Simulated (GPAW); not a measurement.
**C₂H₅B: property calculation**

The run: property calculation of C₂H₅B. Method and program: PBE/dzp, scalar-relativistic datasets (GPAW 26.7.0).

The geometry comes from this level: PBE0-D4/def2-TZVP.

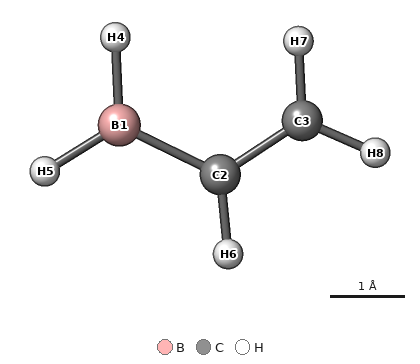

*The structure (ball-and-stick view, seen on its broad side; atoms are numbered from 1 in the order of the input).*

**Key numbers**

```json
{"quantity": "outcome", "value": "converged"}
{"quantity": "energy relative to the program's reference atoms", "value": "−39.9271 eV"}
{"quantity": "basis functions", "value": "64"}
{"quantity": "largest force", "value": "0.875 eV/Å"}
{"quantity": "HOMO", "value": "−7.37 eV"}
{"quantity": "LUMO", "value": "−2.98 eV"}
{"quantity": "dipole moment", "value": "1.50 D"}
{"quantity": "hardware", "value": "1 thread of Arm Neoverse V1, 24 GiB of memory available, shared host"}
{"quantity": "wall time", "value": "11 s"}
{"quantity": "peak memory", "value": "0.69 GiB"}
```

**Input file (calc.py)**
```python
import numpy as np
from ase.io import read
from ase.units import Debye
from gpaw import GPAW

# Atomic positions
atoms = read('gs.xyz')
atoms.center(vacuum=4.5)

# GPAW settings
calculator = GPAW(mode='lcao', basis='dzp', h=0.18, xc='PBE', maxiter=150, txt='-')
atoms.calc = calculator

energy = atoms.get_potential_energy()
print(f'Energy = {energy:.5f} eV')
forces = atoms.get_forces()
print('Forces (eV/Ang)')
for symbol, f in zip(atoms.symbols, forces):
    print(f'{symbol:2} {f[0]:9.4f} {f[1]:9.4f} {f[2]:9.4f}')
dipole = atoms.get_dipole_moment() / Debye
print(f'Dipole = {np.linalg.norm(dipole):.3f} D')
homo, lumo = calculator.get_homo_lumo()
print(f'HOMO                    {homo:.3f} eV')
print(f'LUMO = {lumo:.3f} eV')
print(f'Gap: {lumo - homo:.3f} eV')
```

**File gs.xyz**
```
8

B     -0.619200     0.876300    -0.693900
C      0.322000     0.273500     0.357500
C      0.459500    -1.054300     0.465500
H     -1.226400     0.135900    -1.414800
H     -0.762800     2.058300    -0.813400
H      0.897400     0.899500     1.037300
H     -0.092700    -1.722500    -0.189400
H      1.114300    -1.523800     1.195500
```

Command:
```bash
python calc.py
```

**Output**
```
__  _  _
 | _ |_)|_||  |
 |__||  | ||/\| - 26.7.0

units:  Angstrom and eV
cores:  1
OpenMP: False

Versions:
  Python: 3.12.14
  ASE:    3.29.0
  Numpy:  2.5.5
  Scipy:  1.18.1
  Libxc:  7.0.0

        _gpaw.cpython-312-aarch64-linux-gnu.so

Input parameters:
  mode=LCAO(),
  basis={'default': 'dzp'},
  h=0.18,
  maxiter=150,
  xc=XC(name='PBE')
         .---------------------------.
        /|                           |
       / |                           |
      /  |                           |
     /   |                           |
    /    |                           |
   /     |                           |
  /      |                           |
 *       |                           |
 |       |            H              |
 |       |          CH               |
 |       |        B C                |
 |       |        H                  |
 |       |      H                    |
 |       .---------------------------.
 |      /                           /
 |     /                           /
 |    /                           /
 |   /                           /
 |  /                           /
 | /                           /
 |/                           /
 *---------------------------*

Atoms  # Å, Bohr magnetons
|   | symbol |        x |        y |        z |    initial magnetic moments |
|---|--------|----------|----------|----------|-----------------------------|
| 0 |      B | 5.107200 | 7.098800 | 5.220900 | ( 0.0000,  0.0000,  0.0000) |
| 1 |      C | 6.048400 | 6.496000 | 6.272300 | ( 0.0000,  0.0000,  0.0000) |
| 2 |      C | 6.185900 | 5.168200 | 6.380300 | ( 0.0000,  0.0000,  0.0000) |
| 3 |      H | 4.500000 | 6.358400 | 4.500000 | ( 0.0000,  0.0000,  0.0000) |
| 4 |      H | 4.963600 | 8.280800 | 5.101400 | ( 0.0000,  0.0000,  0.0000) |
| 5 |      H | 6.623800 | 7.122000 | 6.952100 | ( 0.0000,  0.0000,  0.0000) |
| 6 |      H | 5.633700 | 4.500000 | 5.725400 | ( 0.0000,  0.0000,  0.0000) |
| 7 |      H | 6.840700 | 4.698700 | 7.110300 | ( 0.0000,  0.0000,  0.0000) |

Unit cell  # Å
| periodic |         x |         y |         z |   lengths |    angles |
|----------|-----------|-----------|-----------|-----------|-----------|
|       no | 11.340700 |  0.000000 |  0.000000 | 11.340700 | 90.000000 |
|       no |  0.000000 | 12.780800 |  0.000000 | 12.780800 | 90.000000 |
|       no |  0.000000 |  0.000000 | 11.610300 | 11.610300 | 90.000000 |

Number of symmetries: 1
Symmetry operations  # r_c * U_cc + t_c -> r_c
|   | kind |            matrix            |
|---|------|------------------------------|
| 0 |  E   |  1, 0, 0,  0, 1, 0,  0, 0, 1 |

BZ-sampling:
  Number of BZ points: 1
  Number of IBZ points: 1

  Monkhorst-Pack size: [1, 1, 1]
  Monkhorst-Pack shift: [0, 0, 0]

K-points  # in reciprocal-cell coordinates
|   |                                coordinates |     weight |
|---|--------------------------------------------|------------|
| 0 | (  0.00000000,   0.00000000,   0.00000000) | 1.00000000 |

basis functions: 64
Spin-components: 1 (collinear spins)
Bands:           14
Projectors:      30
Spin-degeneracy: 2
Datatype:        <class 'float'>

  Storage: CPU
  Wave functions: 7_168 bytes (7_168 per core)

Parallelization:
  kpt:    1
  domain: 1
  band:   1

Density:
  Valence electrons: 16.0
  Components: 1
  Grid points: [64 72 64]
  Charge: 0.0  # |e|

Potential:
  Grid points: [64 72 64]

species:
  B:
    name:    Boron
    Z:       5.0
    valence: 3
    core:    2
    charge:  0.0  # [|e|]
    file:    B.PBE.gz
    compensation charges:
      type: gauss
      rc: 0.20  # [Å]
      lmax: 2
    cutoffs:
      filter: 1.14  # [Å]
      core: 1.38  # [Å]
    projectors
    | kind |    occ | energy [eV] | rcut [Å] |
    |------|--------|-------------|----------|
    |   2s |  2.000 |      -9.443 |    0.635 |
    |   2p |  1.000 |      -3.606 |    0.635 |
    |    s |        |      17.768 |    0.635 |
    |    p |        |      23.605 |    0.635 |
    |    d |        |       0.000 |    0.635 |

    LCAO basis set for B:
      Name: dzp
      File: B.dzp.basis.gz
      Number of radial functions: 5
      Number of spherical harmonics: 13
        l=0, rc=6.6719 Bohr: 2s-sz confined orbital
        l=1, rc=8.2188 Bohr: 2p-sz confined orbital
        l=0, rc=3.7500 Bohr: 2s-dz split-valence wave
        l=1, rc=4.6094 Bohr: 2p-dz split-valence wave
        l=2, rc=8.2188 Bohr: d-type Gaussian polarization
      Number of RI-basis functions 0

  C:
    name:    Carbon
    Z:       6.0
    valence: 4
    core:    2
    charge:  0.0  # [|e|]
    file:    C.PBE.gz
    compensation charges:
      type: gauss
      rc: 0.20  # [Å]
      lmax: 2
    cutoffs:
      filter: 1.14  # [Å]
      core: 1.14  # [Å]
    projectors
    | kind |    occ | energy [eV] | rcut [Å] |
    |------|--------|-------------|----------|
    |   2s |  2.000 |     -13.751 |    0.635 |
    |   2p |  2.000 |      -5.284 |    0.635 |
    |    s |        |      13.461 |    0.635 |
    |    p |        |      21.927 |    0.635 |
    |    d |        |       0.000 |    0.635 |

    LCAO basis set for C:
      Name: dzp
      File: C.dzp.basis.gz
      Number of radial functions: 5
      Number of spherical harmonics: 13
        l=0, rc=5.5469 Bohr: 2s-sz confined orbital
        l=1, rc=6.6719 Bohr: 2p-sz confined orbital
        l=0, rc=3.0312 Bohr: 2s-dz split-valence wave
        l=1, rc=3.7500 Bohr: 2p-dz split-valence wave
        l=2, rc=6.6719 Bohr: d-type Gaussian polarization
      Number of RI-basis functions 0

  H:
    name:    Hydrogen
    Z:       1.0
    valence: 1
    core:    0
    charge:  0.0  # [|e|]
    file:    H.PBE.gz
    compensation charges:
      type: gauss
      rc: 0.15  # [Å]
      lmax: 2
    cutoffs:
      filter: 0.85  # [Å]
      core: 0.53  # [Å]
    projectors
    | kind |    occ | energy [eV] | rcut [Å] |
    |------|--------|-------------|----------|
    |   1s |  1.000 |      -6.494 |    0.476 |
    |    s |        |      20.717 |    0.476 |
    |    p |        |       0.000 |    0.476 |

    LCAO basis set for H:
      Name: dzp
      File: H.dzp.basis.gz
      Number of radial functions: 3
      Number of spherical harmonics: 5
        l=0, rc=6.4219 Bohr: 1s-sz confined orbital
        l=0, rc=3.6094 Bohr: 1s-dz split-valence wave
        l=1, rc=6.4219 Bohr: p-type Gaussian polarization
      Number of RI-basis functions 0

Reference energy: -2787.196609  # eV

eigensolver:
  <gpaw.new.lcao.eigensolver.LCAOEigensolver object at 0xeb3957722960>
density mixing:
  MSR1-Mixer
  Pratt-step length: 0.05
  Maximum mixing coefficient: 0.75
  Old densities: 10
  SVD Regularization: 0.005
  Good broyden scale: 1.0
  Trust region scale: 1.0
  Backstep threshold: 4.0
  History deletion threshold: 6.0
  Fourier metric: weight=20.0, sigma=0.015

occupation numbers:
  # Zero width

FastPoissonSolver using
    Stencil: 6*3+1=19 point O(h^6) finite-difference Laplacian
    FFT axes: []
    FST axes: [np.int64(0), np.int64(2), np.int64(1)]

xc functional:
  name: PBE with 2 nearest neighbor stencil
interpolation: tri-quintic # 5. degree polynomial

         .---------------------------.
        /|                           |
       / |                           |
      /  |                           |
     /   |                           |
    /    |                           |
   /     |                           |
  /      |                           |
 *       |                           |
 |       |            H              |
 |       |          CH               |
 |       |        B C                |
 |       |        H                  |
 |       |      H                    |
 |       .---------------------------.
 |      /                           /
 |     /                           /
 |    /                           /
 |   /                           /
 |  /                           /
 | /                           /
 |/                           /
 *---------------------------*

Atoms  # Å, Bohr magnetons
|   | symbol |        x |        y |        z |    initial magnetic moments |
|---|--------|----------|----------|----------|-----------------------------|
| 0 |      B | 5.107200 | 7.098800 | 5.220900 | ( 0.0000,  0.0000,  0.0000) |
| 1 |      C | 6.048400 | 6.496000 | 6.272300 | ( 0.0000,  0.0000,  0.0000) |
| 2 |      C | 6.185900 | 5.168200 | 6.380300 | ( 0.0000,  0.0000,  0.0000) |
| 3 |      H | 4.500000 | 6.358400 | 4.500000 | ( 0.0000,  0.0000,  0.0000) |
| 4 |      H | 4.963600 | 8.280800 | 5.101400 | ( 0.0000,  0.0000,  0.0000) |
| 5 |      H | 6.623800 | 7.122000 | 6.952100 | ( 0.0000,  0.0000,  0.0000) |
| 6 |      H | 5.633700 | 4.500000 | 5.725400 | ( 0.0000,  0.0000,  0.0000) |
| 7 |      H | 6.840700 | 4.698700 | 7.110300 | ( 0.0000,  0.0000,  0.0000) |

Unit cell  # Å
| periodic |         x |         y |         z |   lengths |    angles |
|----------|-----------|-----------|-----------|-----------|-----------|
|       no | 11.340700 |  0.000000 |  0.000000 | 11.340700 | 90.000000 |
|       no |  0.000000 | 12.780800 |  0.000000 | 12.780800 | 90.000000 |
|       no |  0.000000 |  0.000000 | 11.610300 | 11.610300 | 90.000000 |

Number of symmetries: 1
Symmetry operations  # r_c * U_cc + t_c -> r_c
|   | kind |            matrix            |
|---|------|------------------------------|
| 0 |  E   |  1, 0, 0,  0, 1, 0,  0, 0, 1 |

BZ-sampling:
  Number of BZ points: 1
  Number of IBZ points: 1

  Monkhorst-Pack size: [1, 1, 1]
  Monkhorst-Pack shift: [0, 0, 0]

K-points  # in reciprocal-cell coordinates
|   |                                coordinates |     weight |
|---|--------------------------------------------|------------|
| 0 | (  0.00000000,   0.00000000,   0.00000000) | 1.00000000 |

basis functions: 64
Spin-components: 1 (collinear spins)
Bands:           14
Projectors:      30
Spin-degeneracy: 2
Datatype:        <class 'float'>

  Storage: CPU
  Wave functions: 7_168 bytes (7_168 per core)

Parallelization:
  kpt:    1
  domain: 1
  band:   1

Density:
  Valence electrons: 16.0
  Components: 1
  Grid points: [64 72 64]
  Charge: 0.0  # |e|

Potential:
  Grid points: [64 72 64]

species:
  B:
    name:    Boron
    Z:       5.0
    valence: 3
    core:    2
    charge:  0.0  # [|e|]
    file:    B.PBE.gz
    compensation charges:
      type: gauss
      rc: 0.20  # [Å]
      lmax: 2
    cutoffs:
      filter: 1.14  # [Å]
      core: 1.38  # [Å]
    projectors
    | kind |    occ | energy [eV] | rcut [Å] |
    |------|--------|-------------|----------|
    |   2s |  2.000 |      -9.443 |    0.635 |
    |   2p |  1.000 |      -3.606 |    0.635 |
    |    s |        |      17.768 |    0.635 |
    |    p |        |      23.605 |    0.635 |
    |    d |        |       0.000 |    0.635 |

    LCAO basis set for B:
      Name: dzp
      File: B.dzp.basis.gz
      Number of radial functions: 5
      Number of spherical harmonics: 13
        l=0, rc=6.6719 Bohr: 2s-sz confined orbital
        l=1, rc=8.2188 Bohr: 2p-sz confined orbital
        l=0, rc=3.7500 Bohr: 2s-dz split-valence wave
        l=1, rc=4.6094 Bohr: 2p-dz split-valence wave
        l=2, rc=8.2188 Bohr: d-type Gaussian polarization
      Number of RI-basis functions 0

  C:
    name:    Carbon
    Z:       6.0
    valence: 4
    core:    2
    charge:  0.0  # [|e|]
    file:    C.PBE.gz
    compensation charges:
      type: gauss
      rc: 0.20  # [Å]
      lmax: 2
    cutoffs:
      filter: 1.14  # [Å]
      core: 1.14  # [Å]
    projectors
    | kind |    occ | energy [eV] | rcut [Å] |
    |------|--------|-------------|----------|
    |   2s |  2.000 |     -13.751 |    0.635 |
    |   2p |  2.000 |      -5.284 |    0.635 |
    |    s |        |      13.461 |    0.635 |
    |    p |        |      21.927 |    0.635 |
    |    d |        |       0.000 |    0.635 |

    LCAO basis set for C:
      Name: dzp
      File: C.dzp.basis.gz
      Number of radial functions: 5
      Number of spherical harmonics: 13
        l=0, rc=5.5469 Bohr: 2s-sz confined orbital
        l=1, rc=6.6719 Bohr: 2p-sz confined orbital
        l=0, rc=3.0312 Bohr: 2s-dz split-valence wave
        l=1, rc=3.7500 Bohr: 2p-dz split-valence wave
        l=2, rc=6.6719 Bohr: d-type Gaussian polarization
      Number of RI-basis functions 0

  H:
    name:    Hydrogen
    Z:       1.0
    valence: 1
    core:    0
    charge:  0.0  # [|e|]
    file:    H.PBE.gz
    compensation charges:
      type: gauss
      rc: 0.15  # [Å]
      lmax: 2
    cutoffs:
      filter: 0.85  # [Å]
      core: 0.53  # [Å]
    projectors
    | kind |    occ | energy [eV] | rcut [Å] |
    |------|--------|-------------|----------|
    |   1s |  1.000 |      -6.494 |    0.476 |
    |    s |        |      20.717 |    0.476 |
    |    p |        |       0.000 |    0.476 |

    LCAO basis set for H:
      Name: dzp
      File: H.dzp.basis.gz
      Number of radial functions: 3
      Number of spherical harmonics: 5
        l=0, rc=6.4219 Bohr: 1s-sz confined orbital
        l=0, rc=3.6094 Bohr: 1s-dz split-valence wave
        l=1, rc=6.4219 Bohr: p-type Gaussian polarization
      Number of RI-basis functions 0

Reference energy: -2787.196609  # eV

eigensolver:
  <gpaw.new.lcao.eigensolver.LCAOEigensolver object at 0xeb3955260140>
density mixing:
  MSR1-Mixer
  Pratt-step length: 0.05
  Maximum mixing coefficient: 0.75
  Old densities: 10
  SVD Regularization: 0.005
  Good broyden scale: 1.0
  Trust region scale: 1.0
  Backstep threshold: 4.0
  History deletion threshold: 6.0
  Fourier metric: weight=20.0, sigma=0.015

occupation numbers:
  # Zero width

FastPoissonSolver using
    Stencil: 6*3+1=19 point O(h^6) finite-difference Laplacian
    FFT axes: []
    FST axes: [np.int64(0), np.int64(2), np.int64(1)]

xc functional:
  name: PBE with 2 nearest neighbor stencil
interpolation: tri-quintic # 5. degree polynomial

Initialization done in: 4.824 s

convergence criteria:
- Maximum [total energy] change in last 3 cyles: 0.0005 eV / valence electron
- Maximum integral of absolute [dens]ity change: 0.0001 electrons / valence electron
- Maximum integral of absolute [eigenst]ate change: 4e-08 eV^2 / valence electron
maximum number of iterations: 150

SCF iterations
|iter     |     time |      energy | eigst |  dens |
|---------|----------|-------------|-------|-------|
|iter:   1| 00:00:04 |  -42.139657 |      c|       |
|iter:   2| 00:00:05 |  -41.797363 |      c| -0.63 |
|iter:   3| 00:00:06 |  -39.960606 |      c| -0.66 |
|iter:   4| 00:00:06 |  -39.934729 |      c| -1.37 |
|iter:   5| 00:00:07 |  -39.928074 |      c| -1.85 |
|iter:   6| 00:00:08 |  -39.927068c|      c| -2.20 |
|iter:   7| 00:00:09 |  -39.927113c|      c| -2.68 |
|iter:   8| 00:00:09 |  -39.927116c|      c| -3.36 |
|iter:   9| 00:00:10 |  -39.927116c|      c| -4.11c|

Converged in 9 steps
SCF loop duration: 5.616 s (0.624 s/step)
Energy contributions relative to reference atoms: (reference = -2787.196609)

Energy contributions:
  Kinetic:          33.700409
  Coulomb:         -37.687348
  Zero:              0.136407
  External:          0.000000
  Xc:              -36.076583
  Entropy:           0.000000
  Spinorbit:         0.000000
  ----------------------------
  Free energy:     -39.927116
  Extrapolated:    -39.927116

dipole moment: (0.158301, -0.207235, 0.172944)  # |e|*Ang

Fermi level: -5.174
Eigenvalues  # (at kpt = [0.000, 0.000, 0.000])
| band index |      eig [eV] | occ [0-2] |
|------------|---------------|-----------|
|          0 |       -19.225 |     2.000 |
|          1 |       -14.554 |     2.000 |
|          2 |       -12.282 |     2.000 |
|          3 |       -11.030 |     2.000 |
|          4 |        -9.718 |     2.000 |
|          5 |        -7.819 |     2.000 |
|          6 |        -7.648 |     2.000 |
|          7 |        -7.373 |     2.000 |
|          8 |        -2.976 |     0.000 |
|          9 |         0.362 |     0.000 |
|         10 |         2.233 |     0.000 |
|         11 |         2.775 |     0.000 |
|         12 |         3.762 |     0.000 |
|         13 |         4.167 |     0.000 |

Gap: 4.397 eV
Transition (v -> c):
  (s=0, k=0, n=7, [0.00, 0.00, 0.00]) -> (s=0, k=0, n=8, [0.00, 0.00, 0.00])
No difference between direct/indirect transitions
vacuum-level: 0.000  # V
Energy = -39.92712 eV

Forces  # eV/Ang
|        x |        y |        z |
|----------|----------|----------|
|  0.19350 | -0.10192 |  0.21034 |  # B    0
| -0.32285 |  0.73140 | -0.35446 |  # C    1
|  0.08124 | -0.47431 |  0.06728 |  # C    2
| -0.33998 | -0.40341 | -0.40880 |  # H    3
| -0.08930 |  0.66322 | -0.07129 |  # H    4
|  0.43244 |  0.47533 |  0.51172 |  # H    5
| -0.43336 | -0.50485 | -0.50838 |  # H    6
|  0.50649 | -0.35889 |  0.56053 |  # H    7

Force computation time: 0.303  # s
Forces (eV/Ang)
B     0.1935   -0.1019    0.2103
C    -0.3228    0.7314   -0.3545
C     0.0812   -0.4743    0.0673
H    -0.3400   -0.4034   -0.4088
H    -0.0893    0.6632   -0.0713
H     0.4324    0.4753    0.5117
H    -0.4334   -0.5049   -0.5084
H     0.5065   -0.3589    0.5605
Dipole = 1.503 D
HOMO                    -7.373 eV
LUMO = -2.976 eV
Gap: 4.397 eV
```

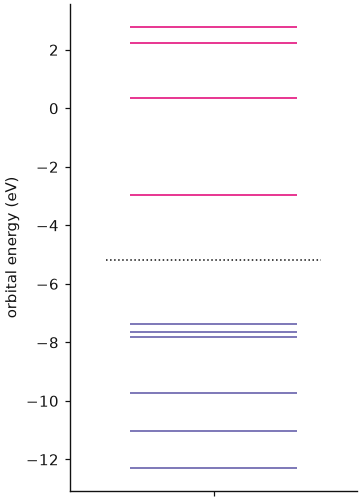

*Orbital energies near the frontier; the dotted line parts filled from empty levels, and levels within 0.02 eV of each other stand side by side.*

Highest filled −7.37 eV, lowest empty −2.98 eV, 4.39 eV apart.
